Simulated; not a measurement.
## Single-point calculation, with input and output: TlCrO$_{2}$

The run: single-point calculation of TlCrO$_{2}$ (R-3m, 8 atoms in the cell). Method and program: DFT PBE+U, scalar-relativistic, plane waves, PAW, Ueff = 1 eV on Cr atom 2 d; Ueff = 1 eV on Cr atom 6 d, spin-polarised.

The structure was built on a prototype by a generator; it need not be a known phase. It belongs to a series of runs on one base structure; here: from atoms, symmetry kept, no search. Figures and captions count atoms from 1; the log counts them from 0 in places.

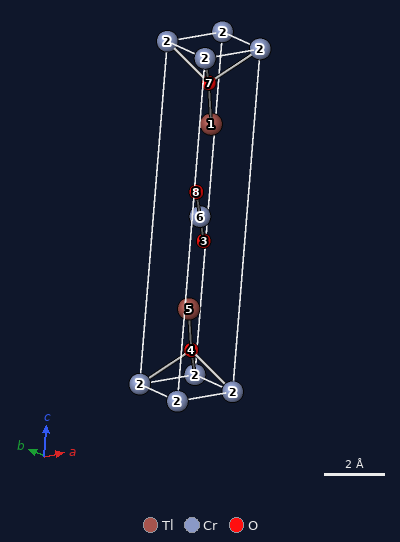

Figure 1. The structure (ball-and-stick view of the reduced cell, seen at an oblique angle; atoms are numbered from 1 in the order of the input). An atom can appear more than once, as a periodic image.

## Input
```yaml
crystal:
  lattice:
    - [1.57514781, -0.90941202, 11.43677526]
    - [-1.57514781, -0.90941202, 11.43677526]
    - [0.0, -3.63764806, 11.43677526]
  atoms:
    - { symbol: Tl, position: [0.5, 0.5, 0.75] }
    - { symbol: Cr, position: [0.0, 0.0, 0.0], spin: 3.0 }
    - { symbol: O, position: [0.2667, 0.2667, 0.86665] }
    - { symbol: O, position: [0.7333, 0.7333, 0.63335] }
    - { symbol: Tl, position: [0.5, 0.5, 0.25] }
    - { symbol: Cr, position: [0.0, 0.0, 0.5], spin: -3.0 }
    - { symbol: O, position: [0.2667, 0.2667, 0.36665] }
    - { symbol: O, position: [0.7333, 0.7333, 0.13335] }
basis:
  ecutwfc: 420
  ecutrho_ratio: 4
kpoints:
  mp_grid: { grid: [7, 7, 7] }
hamiltonian:
  xc: pbe
  hubbard:
    sites: [{ site: 1, l: d, u_eff: 1.0 }, { site: 5, l: d, u_eff: 1.0 }]
scf:
  occupations: { method: gaussian, width: 0.05 }
  lower_state_search: "off"
  max_iter: 150
output:
  forces: true
  stress: true
  eigenvalues: true
  populations: true
  hubbard: { sites: [{ site: 1, l: d }, { site: 5, l: d }] }
magnetization:
  spin_polarized: true
```

Run on 4 threads of Arm Neoverse N1, 16 GiB of memory available, shared host.

Launch command:
```bash
dft run input.yaml --threads 4 --pin off --max-ram 6144MiB --backend cpu --events-out ev --progress --plain --runs-dir out
```

## The program's output
```
basis.fft_grid_basis auto: the FFT boxes are laid along the combinations [[1, 0, -1], [0, 1, -1], [1, 1, -1]] of the cell's own vectors, 3.150, 3.150 and 11.580 Å long. The dense box has 24×24×80 points. Along the cell's own vectors, as sized, it would have 80×80×81, 11.25 times as many. basis.fft_grid_basis: typed keeps the cell's own vectors: state it where this run's energies or levels are differenced outside the engine with another run's, or held beside a run that keeps those vectors.
Tl: projections on atomic orbitals take those of the free atom [Xe 4f14] 5d10 6s2 6p1, of charge +0.00 (hamiltonian.pseudopotentials.projection_atoms); the dataset's partial waves leave at most 3.0e-5 of an orbital's norm unspanned inside its sphere
Cr: projections on atomic orbitals take those of the free atom [Ne] 3s2 3p6 3d5 4s1, of charge +0.00 (hamiltonian.pseudopotentials.projection_atoms); the dataset's partial waves leave at most 7.0e-7 of an orbital's norm unspanned inside its sphere
O: projections on atomic orbitals take those of the free atom [He] 2s2 2p4, of charge +0.00 (hamiltonian.pseudopotentials.projection_atoms); the dataset's partial waves leave at most 1.9e-8 of an orbital's norm unspanned inside its sphere
Engine: dft, aarch64-unknown-linux-gnu
Pseudopotentials: kind: paw
Pseudopotential: Tl, paw, valence charge 13, recommended cutoff 420 eV (normal), Tl.paw
Pseudopotential: Cr, paw, valence charge 14, recommended cutoff 420 eV (normal), Cr.paw
Pseudopotential: O, paw, valence charge 6, recommended cutoff 420 eV (normal), O.paw
Functional definition: PBE
  parameter kappa = 0.804
  parameter beta = 0.06672455060314922
  exchange = pbe_x(kappa = kappa, mu = beta*pi^2/3)
  correlation = pbe_c(beta = beta)
Crystal: 8 atoms, lattice volume = 98.296 Å³
Basis set: ecut = 420 eV, 1899 PW (Γ), FFT grids on a1−a3, a2−a3, a1+a2−a3, exchange–correlation on 48×48×160 points (8 copies of the dense FFT grid, shifted against one another)
Bands: 51, of which v1, the nominal top of the filled ones, is band 39 counted from 1 (38 counted from 0)
Symmetry: 12 space group operations
Space group: R-3m (ITA 166), of the structure as read, at distance tolerance 4.6e-5 Å
Magnetic group: BNS 166.102 (UNI 1332), of the structure as read, at distance tolerance 4.6e-5 Å
k-points: 44 of 343
Non-local potential: Tl, projectors of the file, l = 0: 2, l = 1: 2, l = 2: 2, l = 3: 1
Non-local potential: Cr, projectors of the file, l = 0: 3, l = 1: 2, l = 2: 3, l = 3: 1
Non-local potential: O, projectors of the file, l = 0: 2, l = 1: 2, l = 2: 1
PAW form: soft (Blöchl's): semilocal exchange-correlation on the pseudo side does not see the compensation charge
PAW one-centre angular grid: Tl, 590 points (default); XC on 64 Gauss nodes
PAW one-centre angular grid: Cr, 590 points (default); XC on 64 Gauss nodes
PAW one-centre angular grid: O, 110 points (default); XC on 64 Gauss nodes
Initial density: superposition of atomic densities (chi_scale 0.1, normalization cell, long waves kept (reshape's long-wave potential 0.32 eV rms))
Starting moments: Σ|m| = 6 μB on 2 of 8 sites
Starting magnetic order: antiferromagnet; a translation exchanges its spin sublattices: spin-degenerate at every k-point
Initial wavefunctions: pseudopotential atomic-orbital guess
Functional: x = pbe(κ = 0.804, μ = 0.2195149727645171), c = pbe(β = 0.06672455060314922)
SCF iter   1: F=—  HF=-31911.203407 eV  |F-HF|=—  |Δ(HF+E_count)|=         —  Δρ=4.77e-2 (↑4.77e-2 ↓4.77e-2)  dr2=1.20e1  dr2_m=5.33e-1  M=0.000 μB ∫|m|=6.311 μB  β_m=0.30  ethr=3.10e-3  ⟨swp⟩=6.2  Hψ=8104  notcnv=0  defer=7
preconditioner: auto → Resta (q_TF=auto, 2.625 Å⁻¹)  ε∞=6.6  [insulator: Δε(μ)=0.106 eV  Ē_g=12.513 eV  σ=0.050 eV  W_gap=0.86  n_scr=32 (ndim 8)  ℏωp=29.5 eV  f_vac=0.000  D(μ)=1.57/eV (n_scr^D=6)  ε∞_Penn≈6.6]
spin=Collinear: Resta preconditioning applied to the charge; magnetization (m = ρ↑ − ρ↓) channel mixes plain (no charge-response kernel on spin).
SCF iter   2: F=—  HF=-31910.389020 eV  |F-HF|=—  |Δ(HF+E_count)|=   8.14e-1  Δρ=3.59e-2 (↑3.59e-2 ↓3.59e-2)  dr2=2.46e0  dr2_m=7.32e-1  M=0.000 μB ∫|m|=6.714 μB  β_m=0.30  ethr=3.10e-3  ⟨swp⟩=2.8  Hψ=4286  notcnv=0  defer=162
Mixer restart at iter 2: flushing history
spin-set hold released at iteration 2 (the charge has settled, or the pull on large starting moments outlasts its swing): the magnetisation degrees of freedom join the quasi-Newton model from the next iteration; the mixer history was flushed
SCF iter   3: F=—  HF=-31910.400216 eV  |F-HF|=—  |Δ(HF+E_count)|=   1.12e-2  Δρ=2.47e-2 (↑2.47e-2 ↓2.47e-2)  dr2=1.25e0  dr2_m=3.75e-1  M=0.000 μB ∫|m|=6.703 μB  β_m=0.63  ethr=3.10e-3  ⟨swp⟩=2.0  Hψ=2948  notcnv=0  defer=155
SCF iter   4: F=—  HF=-31910.616272 eV  |F-HF|=—  |Δ(HF+E_count)|=   2.16e-1  Δρ=1.64e-2 (↑1.64e-2 ↓1.64e-2)  dr2=8.30e-1  dr2_m=2.99e-2  M=0.000 μB ∫|m|=6.795 μB  β_m=0.50  ethr=1.60e-3  ⟨swp⟩=2.4  Hψ=3795  notcnv=0  defer=154
SCF iter   5: F=—  HF=-31910.500840 eV  |F-HF|=—  |Δ(HF+E_count)|=   1.15e-1  Δρ=2.64e-3 (↑2.64e-3 ↓2.64e-3)  dr2=3.97e-2  dr2_m=9.09e-4  M=0.000 μB ∫|m|=6.688 μB  β_m=0.52  ethr=1.06e-3  ⟨swp⟩=2.0  Hψ=3155  notcnv=0  defer=154
SCF iter   6: F=—  HF=-31910.498014 eV  |F-HF|=—  |Δ(HF+E_count)|=   2.83e-3  Δρ=1.18e-3 (↑1.18e-3 ↓1.18e-3)  dr2=6.19e-3  dr2_m=1.54e-4  M=0.000 μB ∫|m|=6.697 μB  β_m=0.76  ethr=5.09e-5  ⟨swp⟩=2.0  Hψ=2518  notcnv=0  defer=154
SCF iter   7: F=—  HF=-31910.498361 eV  |F-HF|=—  |Δ(HF+E_count)|=   3.48e-4  Δρ=2.85e-4 (↑2.85e-4 ↓2.85e-4)  dr2=3.02e-4  dr2_m=5.53e-6  M=0.000 μB ∫|m|=6.694 μB  β_m=0.82  ethr=7.94e-6  ⟨swp⟩=2.0  Hψ=2804  notcnv=0  defer=154
SCF iter   8: F=—  HF=-31910.498428 eV  |F-HF|=—  |Δ(HF+E_count)|=   6.67e-5  Δρ=1.38e-4 (↑1.38e-4 ↓1.38e-4)  dr2=6.51e-5  dr2_m=2.14e-6  M=0.000 μB ∫|m|=6.691 μB  β_m=0.91  ethr=3.87e-7  ⟨swp⟩=2.0  Hψ=2758  notcnv=0  defer=154
SCF iter   9: F=—  HF=-31910.498430 eV  |F-HF|=—  |Δ(HF+E_count)|=   1.63e-6  Δρ=4.67e-5 (↑4.67e-5 ↓4.67e-5)  dr2=7.31e-6  dr2_m=2.45e-7  M=0.000 μB ∫|m|=6.691 μB  β_m=0.88  ethr=8.35e-8  ⟨swp⟩=1.0  Hψ=2112  notcnv=0  defer=154
SCF iter  10: F=—  HF=-31910.498429 eV  |F-HF|=—  |Δ(HF+E_count)|=   2.60e-7  Δρ=8.51e-6 (↑8.51e-6 ↓8.51e-6)  dr2=2.61e-7  dr2_m=1.09e-8  M=0.000 μB ∫|m|=6.692 μB  β_m=0.94  ethr=9.38e-9  ⟨swp⟩=2.8  Hψ=3598  notcnv=0  defer=154
SCF iter  11: F=-31910.498429 eV  HF=-31910.498429 eV  |F-HF|=1.29e-8  |Δ(HF+E_count)|=   3.23e-9  Δρ=2.37e-6 (↑2.37e-6 ↓2.37e-6)  dr2=1.96e-8  dr2_m=1.60e-10  M=0.000 μB ∫|m|=6.692 μB  ethr=1.28e-10  ⟨swp⟩=10.2  Hψ=7729  notcnv=0
SCF 1 converged in 11 iterations: F = -31910.498429 eV  dr2 = 1.96e-8
  greatest PAW one-centre occupation: 1.000 electrons in one spin orbital (limit 2), on the Cr atom at site 5 (counted from 0), in its partial waves of l = 0
```

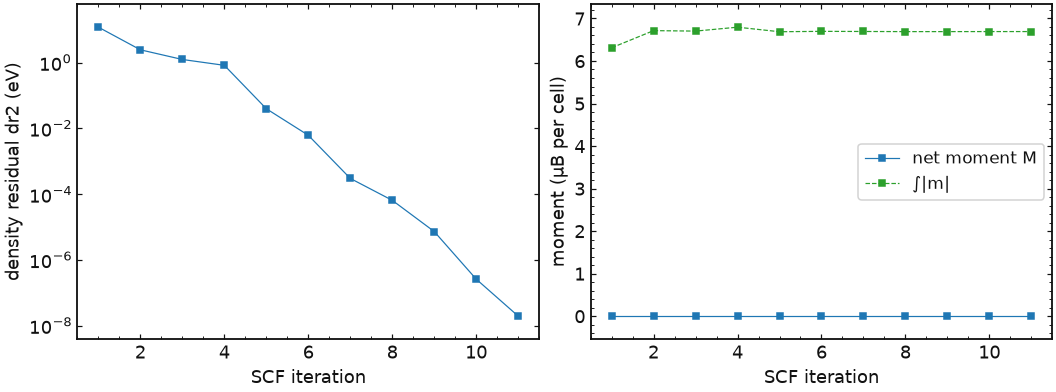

Figure 2. Convergence of the self-consistent field: density residual dr2 and magnetic moment against the SCF iteration. The residual falls at every step. The net moment stays at 0.0 μB per cell.

```
SCF converged after 11 iterations
Magnetization: 0.0000 μB (39.0000 up, 39.0000 down)
Absolute magnetization: 6.6938 μB (∫|ρ↑−ρ↓|, with the PAW one-centre terms)
Spin contamination: 3.1801 ħ² per cell (⟨S²⟩ above its minimum at these occupations)
Per-site moments (μB) at R_I (Å): [(-5.333725427429181e-16, 1.031504010785712), (2.688229045516016, 0.8861371284434452), (0.0348533169276157, 0.8861371284434452), (-0.03485331692761476, 0.8861371284434452), (-5.665940937323223e-16, 1.031504010785712), (-2.688229045516016, 0.8861371284434452), (-0.0348533169276158, 0.8861371284434457), (0.03485331692761597, 0.8861371284434452)]
Free energy (F): -31910.498429 eV
Harris-Foulkes:  -31910.498429 eV  (|F-HF|=1.29e-8)
Internal energy: -31910.498429 eV  (E = F + TS)
E sigma→0 (E₀):  -31910.498429 eV
Fermi energy:    13.621660 eV
--- Per-component energies (eV) ---
  E_band       = -264.709489
  E_kinetic    = 2052.037233
  E_local      = -5533.441488  (includes V_loc(G=0)·N_el)
  E_nonlocal   = 992.461818
  E_hartree    = 2205.438139
  E_xc         = -1037.512021
  E_vxc        = -1018.851651  (∫ρ·V_xc dr)
  E_hubbard    = 1.056807  (on-site DFT+U / exact-exchange correction)
  E_vhub       = -2.315739  (the Hubbard potential's part of the band-sum identity)
  E_paw        = -23351.161575  (= ΣΔE_a)
  E_vpaw       = -1165.485270  (= ΣTr[D̂ρ^β])
  E_aug_tail   = 0.010491  (compensation charges beyond the density's cutoff)
  E_ewald      = -7239.387833
  E_smearing   = -0.000000  (= −TS)
  E_closure    = -0.000000  (closes the sum)
  Σ components = -31910.498429   (vs F -31910.498429, Δ=0.00e0)
--- Forces (eV/Å), atoms counted from 1 ---
  atom   1  Tl     0.00000000     0.00000000    -0.00000000
  atom   2  Cr     0.00000000    -0.00000000     0.00000000
  atom   3  O      0.00000000    -0.00000000     3.46720025
  atom   4  O      0.00000000     0.00000000    -3.46720025
  atom   5  Tl     0.00000000    -0.00000000     0.00000000
  atom   6  Cr     0.00000000     0.00000000     0.00000000
  atom   7  O      0.00000000    -0.00000000     3.46720025
  atom   8  O      0.00000000     0.00000000    -3.46720025
  max |Σ_I F_I| component: 8.88e-16 eV/Å
--- Stress (GPa, compression-positive) ---
        7.358012       0.000000       0.000000
        0.000000       7.358012      -0.000000
        0.000000      -0.000000      19.031253
  P = ⅓ Tr σ = 11.2491 GPa (112.491 kbar)
--- Band table (eV; the first three rows and the last of 88) ---
  k-point 0 ↑: bands = ["-60.0871", "-56.9062", "-31.4406", "-31.3698", "-31.3698", "-28.2756", "-28.2756", "-28.2490", "-6.1041", "-5.8840", "-5.3704", "-5.0911", "1.7244", "1.7829", "2.1172", "2.1172", "2.1210", "2.1210", "2.7597", "2.7597", "2.7654", "2.7654", "4.6740", "5.3673", "7.2487", "8.5254", "8.5254", "9.1286", "9.1286", "9.6182", "10.2102", "10.4531", "10.4531", "10.7288", "10.7288", "11.2119", "11.2119", "12.0079", "12.8830", "14.7284", "14.7284", "15.2786", "15.3496", "15.3496", "16.0306", "16.3973", "16.3973", "16.9692", "19.9204", "21.1930", "23.5999"]
  k-point 1 ↑: bands = ["-60.0853", "-56.9047", "-31.4379", "-31.3861", "-31.3736", "-28.2948", "-28.2799", "-28.2452", "-5.9423", "-5.7682", "-5.3026", "-5.0933", "1.8822", "1.9099", "2.1170", "2.1179", "2.2788", "2.2818", "2.6475", "2.6810", "2.7214", "2.7240", "4.9004", "5.2786", "7.6231", "8.1470", "8.6426", "9.0378", "9.1238", "9.1477", "9.6554", "10.1502", "10.3483", "10.3853", "11.0413", "11.3414", "11.5911", "12.3114", "12.4332", "14.5173", "14.6935", "15.2273", "15.5675", "15.7056", "16.1831", "16.3584", "16.7366", "18.0734", "20.1357", "21.8579", "22.7263"]
  k-point 2 ↑: bands = ["-60.0815", "-56.9009", "-31.4318", "-31.4223", "-31.3821", "-28.3379", "-28.2897", "-28.2369", "-5.5503", "-5.5007", "-5.1548", "-5.1011", "1.7709", "1.7894", "2.3950", "2.4036", "2.5027", "2.5567", "2.6177", "2.6201", "2.6814", "2.6829", "5.4740", "5.6582", "7.4886", "7.9763", "8.1876", "8.5740", "8.7918", "9.2481", "9.6522", "9.6598", "10.0789", "10.3482", "11.0586", "11.5562", "11.7794", "11.8335", "12.7492", "14.5821", "14.6705", "15.0199", "15.9334", "15.9467", "16.2950", "16.3804", "18.2707", "18.5278", "18.9158", "19.4895", "21.2995"]
  k-point 43 ↓: bands = ["-60.0871", "-56.9062", "-31.4406", "-31.3698", "-31.3698", "-28.2756", "-28.2756", "-28.2490", "-6.0356", "-5.9887", "-5.2476", "-5.1783", "1.7474", "1.7619", "2.1186", "2.1186", "2.1196", "2.1196", "2.7617", "2.7617", "2.7634", "2.7634", "4.8519", "5.0618", "7.8681", "8.4839", "8.5342", "8.5342", "9.1075", "9.1075", "10.5538", "10.5538", "10.6393", "10.6393", "11.2121", "11.2121", "11.4185", "11.9606", "12.1842", "14.7323", "14.7323", "15.3487", "15.3487", "15.4665", "16.3137", "16.3952", "16.3952", "16.6672", "20.3103", "20.5791", "24.3904"]
Occupation matrices written to [file]
--- Löwdin populations: 8 sites ---
  site symbol       q [e]    m [muB]
     0     Tl     12.5820     0.0000
     1     Cr     12.7995     3.1493
     2      O      6.7295     0.0309
     3      O      6.7295    -0.0309
     4     Tl     12.5820     0.0000
     5     Cr     12.7995    -3.1493
     6      O      6.7295    -0.0309
     7      O      6.7295     0.0309
  spilling = 0.004090 (of n_electrons = 78.000000)
--- Occupation matrices: 2 shells (run DFT+U table (all-electron-ortho-atomic); ε = 1.99e-3) ---
  Cr1 d_3D: site group D3d (-3m)
  Cr1 d_3D up     Tr n = 3.7677  λ = 0.398 0.398 0.990 0.991 0.991  [2× xz 0.31 (Eg 1.00) Eg(1.00) | 3× z2 0.33 (T2g 1.00) Eg(0.67)]
  Cr1 d_3D dn     Tr n = 0.6617  λ = 0.068 0.077 0.077 0.220 0.220  [z2 1.00 (T2g 1.00) A1g(1.00) | 2× x2-y2 0.28 (T2g 0.99) Eg(1.00) | 2× xz 0.28 (Eg 0.99) Eg(1.00)]
  Cr5 d_3D: site group D3d (-3m)
  Cr5 d_3D up     Tr n = 0.6617  λ = 0.068 0.077 0.077 0.220 0.220  [z2 1.00 (T2g 1.00) A1g(1.00) | 2× x2-y2 0.28 (T2g 0.99) Eg(1.00) | 2× xz 0.28 (Eg 0.99) Eg(1.00)]
  Cr5 d_3D dn     Tr n = 3.7677  λ = 0.398 0.398 0.990 0.991 0.991  [2× xz 0.31 (Eg 1.00) Eg(1.00) | 3× z2 0.33 (T2g 1.00) Eg(0.67)]
  Tr n, λ and their labels are of the run-group-symmetrised matrices; stabiliser: 24 of 48 elements of G0×{1,Θ} (closed), max defect 2.2e-15 at τ = 4.2e-4
```

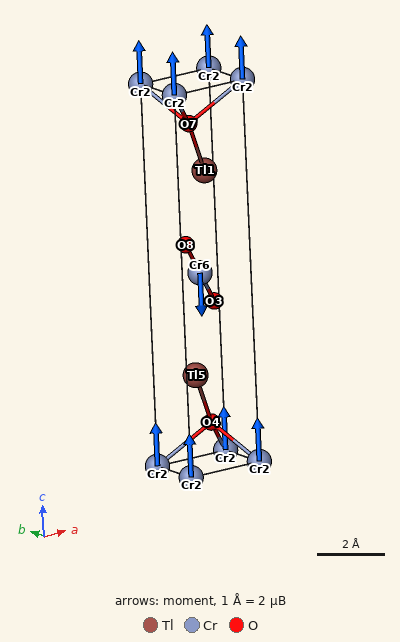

Figure 3. Magnetic moments of the sites as blue arrows (ball-and-stick view of the reduced cell, seen slightly off an axis; atoms are numbered from 1 in the order of the input); small moments hardly show. The run is collinear, so the axis drawn is arbitrary. Site moments: Cr2 (2.69 μB); Cr6 (−2.69 μB). They are counted near the atoms and needn't add up to the moment of the cell.

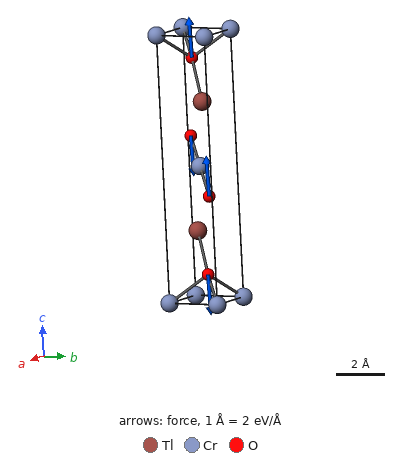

Figure 4. Forces on the atoms as blue arrows (ball-and-stick view of the reduced cell, seen slightly off an axis). The largest act on all 4 O atoms (3.47 eV/Å). Atoms are counted from 1 in the order of the input and aren't labelled in the picture. The geometry is not a stationary point of this energy.

## Summary

- outcome: converged
- space group (tolerance 0.01 Å): R-3m (166)
- electrons treated: 78
- free energy: −31910.4984 eV
- Fermi energy: 13.622 eV
- gap on the k-point mesh: 0.91 eV
- net moment of the cell: 0.00 μB
- integrated absolute moment: 6.69 μB
- pressure: 11.25 GPa
- largest force (length of the vector): 3.467 eV/Å
- wall time: 11 s (CPU time 42 s)
- peak memory: 0.77 GiB

## Notes

Spin–orbit coupling is left out, which matters for Tl.
